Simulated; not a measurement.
# Mending a geometry relaxation on WH$_{2}$OF$_{4}$

System: WH$_{2}$OF$_{4}$.
Method of run A: RHF/def2-SVP.

The run did not end well. The input holds or restrains some coordinates. Text and figures count atoms from 1; the logs count them from 0 in places.

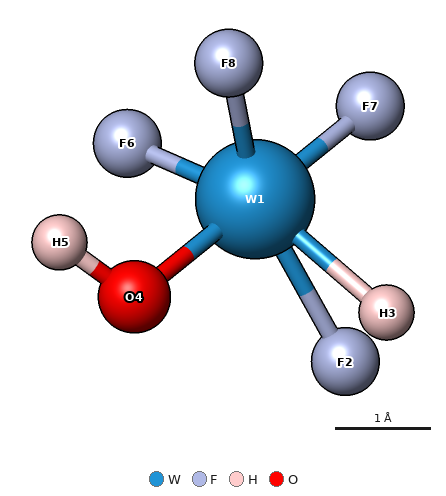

Fig. 1: The structure as given in the input (ball-and-stick view, seen at a tilt; atoms are numbered from 1 in the order of the input). Sticks mark near contacts.

## Input file, run A
```yaml
crystal:
  periodic: [false, false, false]
  atoms:
    - { symbol: W, position_ang: [0.0, 0.0, 0.0] }
    - { symbol: F, position_ang: [0.9293, 0.0, 1.8273] }
    - { symbol: H, position_ang: [1.7303, 0.0, 0.8322] }
    - { symbol: O, position_ang: [0.0, 1.94, 0.0] }
    - { symbol: H, position_ang: [-0.6343, 2.2771, -0.71] }
    - { symbol: F, position_ang: [-1.85, 0.0, 0.0] }
    - { symbol: F, position_ang: [0.0, -1.85, 0.0] }
    - { symbol: F, position_ang: [0.0, 0.0, -1.85] }
basis:
  gaussian: { orbitals: def2-SVP }
hamiltonian:
  xc: hf
relax:
  f_tol: 0.15
  max_steps: 25
  restrain:
    - { distance: [1, 2], at: 0.92, k: 30.0 }
    - { distance: [0, 1], at: 3.05, k: 30.0 }
    - { distance: [0, 2], at: 2.92, k: 30.0 }
```

Launched with:
```bash
dft run input.yaml --threads 2 --pin off --max-ram 3072MiB --backend cpu --events-out ev --progress --plain --runs-dir out
```

Hardware: 2 threads of Arm Neoverse V2, 24 GiB of memory available, shared host.

## Output, shortened to warnings, some set-up lines, iterations and results (run A)
```
Error: geometry relaxation did not converge after 25 steps: max|allowed force component| = 1.01e0 eV/Å without the restraints, 1.21e0 eV/Å with the forces of `relax.restrain` added, the figure compared with `relax.f_tol` (threshold 1.5e-1). Raise `relax.max_steps` over both its present limit and 25, loosen `relax.f_tol`, or start from a geometry closer to equilibrium; or lower a very stiff …
[...]
mean field evaluation 1: about -14673.3024 eV, gradient 7.8e1 eV
mean field evaluation 2: about -14673.5066 eV, gradient 7.8e1 eV
mean field evaluation 4: about -14686.1691 eV, gradient 7.6e0 eV
mean field evaluation 8: about -14686.4837 eV, gradient 7.9e-1 eV
mean field evaluation 16: about -14686.5492 eV, gradient 1.7e-1 eV
[... 32 lines ...]
mean field evaluation 512: about -14691.8542 eV, gradient 2.0e-2 eV
relax step  22: F+E_penalty+E_count = -14691.85421663 eV  Δ(F+E_penalty+E_count) = -1.087e-2 eV  max|allowed force component| = 6.263e-1 eV/Å  E_restraint = 0.00265384 eV  …
relax step  23: F+E_penalty+E_count = -14691.86844828 eV  Δ(F+E_penalty+E_count) = -1.423e-2 eV  max|allowed force component| = 1.287e0 eV/Å  E_restraint = 0.00803755 eV  …
relax step  24: F+E_penalty+E_count = -14691.91313430 eV  Δ(F+E_penalty+E_count) = -4.469e-2 eV  max|allowed force component| = 1.013e0 eV/Å  E_restraint = 0.00628621 eV  …
relax step  25: F+E_penalty+E_count = -14691.89422945 eV  Δ(F+E_penalty+E_count) = +1.890e-2 eV  max|allowed force component| = 2.446e0 eV/Å  E_restraint = 0.02371787 eV  …
  distance F 1 - H 2 = 0.9570 Å
  distance W 0 - F 1 = 3.0537 Å
  distance W 0 - H 2 = 2.9342 Å
[...]
```

### Diagnose this run and give a change of the input that cures it.

The run did not converge: “geometry relaxation did not converge after 25 steps: max|allowed force component| = 1.01e0 eV/Å without the restraints, 1.21e0 eV/Å with the forces of `relax.restrain` added, the figure compared with `relax.f_tol` (threshold 1.5e-1). Raise `relax.max_steps` over both its present limit and 25, loosen `relax.f_tol`, or start from a geometry closer to equilibrium …” Its last values aren't those of a finished run.

A run of the same system that converges differs from this input as follows (lines with − go, lines with + come):
```diff
-    - { distance: [1, 2], at: 0.92, k: 30.0 }
-    - { distance: [0, 1], at: 3.05, k: 30.0 }
-    - { distance: [0, 2], at: 2.92, k: 30.0 }
+    - { distance: [1, 2], at: 2.12, k: 30.0 }
+    - { distance: [0, 1], at: 1.85, k: 30.0 }
+    - { distance: [0, 2], at: 1.72, k: 30.0 }
```

## Output, shortened to warnings, some set-up lines, iterations and results (run B)
```
[...]
mean field evaluation 1: about -14673.3024 eV, gradient 7.8e1 eV
mean field evaluation 2: about -14673.5066 eV, gradient 7.8e1 eV
mean field evaluation 4: about -14686.1691 eV, gradient 7.6e0 eV
mean field evaluation 8: about -14686.4837 eV, gradient 7.9e-1 eV
mean field evaluation 16: about -14686.5492 eV, gradient 1.7e-1 eV
[... 19 lines ...]
relax step   8: F+E_penalty+E_count = -14691.41276689 eV  Δ(F+E_penalty+E_count) = -1.514e-2 eV  max|allowed force component| = 5.616e-1 eV/Å  E_restraint = 0.00372466 eV  …
relax step   9: F+E_penalty+E_count = -14691.42020032 eV  Δ(F+E_penalty+E_count) = -7.433e-3 eV  max|allowed force component| = 5.772e-1 eV/Å  E_restraint = 0.00486938 eV  …
relax step  10: F+E_penalty+E_count = -14691.41372045 eV  Δ(F+E_penalty+E_count) = +6.480e-3 eV  max|allowed force component| = 6.411e-1 eV/Å  E_restraint = 0.01666603 eV  …
relax step  11: F+E_penalty+E_count = -14691.43558605 eV  Δ(F+E_penalty+E_count) = -1.539e-2 eV  max|allowed force component| = 6.559e-1 eV/Å  E_restraint = 0.00728543 eV  …
mean field evaluation 416: about -14691.4355 eV, gradient 3.6e-3 eV
mean field -14691.43558605 eV, -539.9002995747 hartree, gradient 2.3e-5 eV, S^2 0.000000; 1 other end points of the search recorded, 0 dependent functions left out
the calculation of the forces begins
reference -14691.43558605 eV, -539.9002995747 hartree; 30, 30 occupied and 82, 82 virtual orbitals, 1156 factors
Total energy: -14691.43558605 eV, -539.9002995747 hartree
Atom 0 at    -0.039297     0.022405     0.055841 Å, force     0.655867    -0.045175     0.097003 eV/Å
Atom 1 at     0.247004     0.180769     1.874023 Å, force    -0.235278     0.041324     0.211448 eV/Å
Atom 2 at     1.644504    -0.046955     0.282970 Å, force    -0.324128     0.030113    -0.281917 eV/Å
Atom 3 at    -0.140058     1.818997    -0.143155 Å, force    -0.055861     0.054584    -0.036699 eV/Å
Atom 4 at    -0.136222     2.611977    -0.660818 Å, force     0.039783     0.006871     0.032008 eV/Å
Atom 5 at    -1.781307    -0.409882     0.568662 Å, force    -0.024565    -0.015563     0.036823 eV/Å
Atom 6 at     0.203862    -1.799435    -0.097892 Å, force    -0.037021    -0.048607    -0.029568 eV/Å
Atom 7 at     0.176813    -0.010776    -1.780131 Å, force    -0.018796    -0.023548    -0.029098 eV/Å
Dipole moment:     0.104072     0.863346    -0.383307 e Å
```

## The two runs side by side

```csv
quantity,run A,run B
outcome,not converged,converged
total energy (hartree),–,−539.900300
largest force (eV/Å),–,0.665
basis functions,–,112
wall time (shared host),47 s,24 s
```
